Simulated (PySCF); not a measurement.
C₃H₄N₂S, SMILES Nc1nccs1, geometry in Å:

```xyz
10

N      2.0783    -0.0006    -0.0369
C      0.7259    -0.0286     0.1465
N      0.0020     1.0229     0.3883
C     -1.3227     0.6918     0.4611
C     -1.6331    -0.6230     0.2846
S     -0.1798    -1.5217    -0.0103
H      2.6028    -0.8411     0.1632
H      2.5149     0.8629     0.2631
H     -2.0592     1.4726     0.6612
H     -2.6045    -1.1119     0.3124
```

Simulated rotational absorption lines between 2 and 8 GHz at 1.5 K: rigid rotor with the equilibrium constants and dipole of one optimised conformer (PBE0-D3(BJ)/def2-SVP, PySCF 2.14.0), commonest isotopes; no centrifugal distortion, hyperfine structure, internal rotation or nuclear-spin weights; lines within 1 MHz of each other are summed. Lines of different type are drawn apart.

What are the rotational constants, and what kind of rotor is it?

Answer. Rotational constants A, B, C = 5.358, 3.427, 2.093 GHz; Ray's κ = −0.18, an asymmetric top on the prolate side.

Assign the strongest lines, as J(Ka,Kc).

Answer.
```
 GHz   upper   lower  type  relative intensity
7.45  1(1,1)  0(0,0)     b                1.00
6.31  3(2,1)  3(1,2)     b                0.59
6.28  2(2,0)  2(1,1)     b                0.55
5.09  2(1,1)  2(0,2)     b                0.53
5.52  1(0,1)  0(0,0)     a                0.50
7.69  4(2,2)  4(1,3)     b                0.50
3.26  1(1,0)  1(0,1)     b                0.26
7.88  3(1,2)  3(1,3)     a                0.22
```

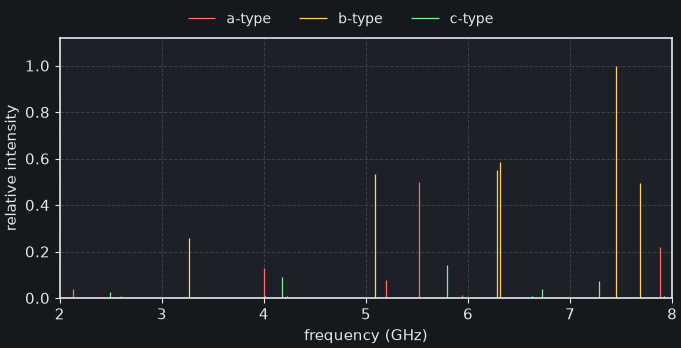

Caveats: coarse grid, loose stop and no frequency check, small forces are noise and the end may be a saddle.

Timing: the PBE0-D3(BJ)/def2-SVP geometry optimisation behind this (10 atoms in its input) took 1.8 min on one thread of Arm Neoverse V1, with a peak memory of 0.43 GiB. The host was shared, so the time is rough.
